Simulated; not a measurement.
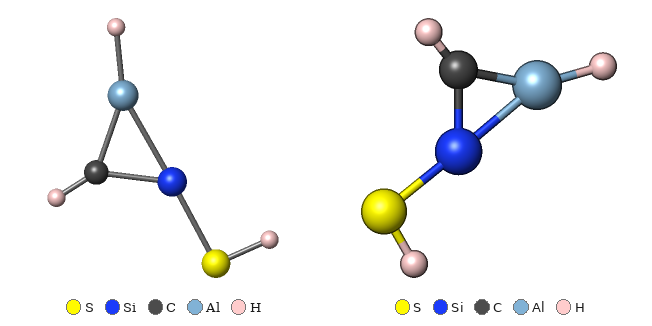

Two views of one molecule.

The geometry was computed by an optimisation with PBE0-D4/def2-TZVP. No frequency run is at hand to confirm it as a minimum.

Count the atoms of each element.

Answer. CH3AlSSi, 7 atoms: 1 carbon, 3 hydrogen, 1 aluminium, 1 sulfur and 1 silicon.

What is the point group of this geometry?

Answer. Cs.

How many atoms are distinct by symmetry?

Answer. 7: 1 S, 1 Si, 1 C, 1 Al, 1 H, 1 H, 1 H.

Count the bonded pairs by element.

Answer. 1 S–Si, 1 C–Si, 1 S–H, 1 C–Al, 1 Al–H, 1 C–H, 1 Al–Si. Sticks follow a distance rule.

The PBE0-D4/def2-TZVP run behind this (7 atoms in its input) took 36 s of wall time on 2 threads of Arm Neoverse V1. The host was shared with other jobs. The program was a development build.
